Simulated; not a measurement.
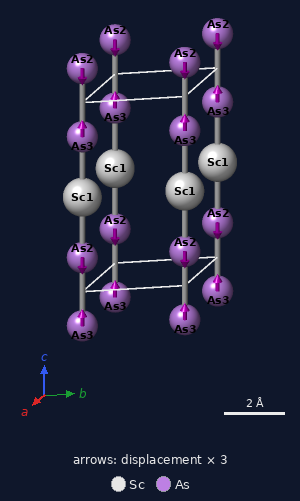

This is a relaxation of solid ScAs₂ (a generated structure, set up in P6/mmm) (coarse preliminary run). The starting structure is drawn; purple arrows show the displacements (the part carried along by the change of the cell is left out), magnified 3 times.

Style: ball-and-stick. Shown: the cell of the calculation, slightly off an axis.

Computed with DFT PBE, scalar-relativistic, plane waves, PAW. Settings: plane-wave cutoff 420 eV; k-point mesh 6 × 6 × 4; occupations gaussian; smearing width 0.1 eV; no spin polarisation; cell and atoms relaxed; force threshold 0.04 eV/Å; at most 70 steps.

### Atoms of which element are displaced furthest, and by how much?

Arsenic: up to 0.20 Å, against 0.00 Å for scandium.

### What happened in the run?

The energy falls by 667 meV per atom in 7 accepted moves (9 points after the start). Largest force component: 6.2 eV/Å at the start, 0.01 eV/Å at the end. The pressure goes from 14.81 to 0.11 GPa. The line search rejected the trial step at point 5 of the run. The SCF was repeated once at an unchanged geometry on a basis and grid sized afresh for the cell, which shifted the energy by 0.7 meV per atom at most. The largest moves relative to the cell, 0.20 Å, are those of As2 and As3. As3 goes along +c. Sc stays in place. Cell: a = b 3.548 → 3.255 Å (−8.3 %), c 6.694 → 7.606 Å (+13.6 %). Volume −4.4 %. Some distances before and after: Sc1–As2 2.139 → 2.633 Å, Sc1–Sc1 3.548 → 3.255 Å, As2–As3 2.415 → 2.341 Å. The space group stays P6/mmm (No. 191). Cost: 26 s on 1 thread of Arm Neoverse V2 (shared host), peak memory 0.36 GiB.
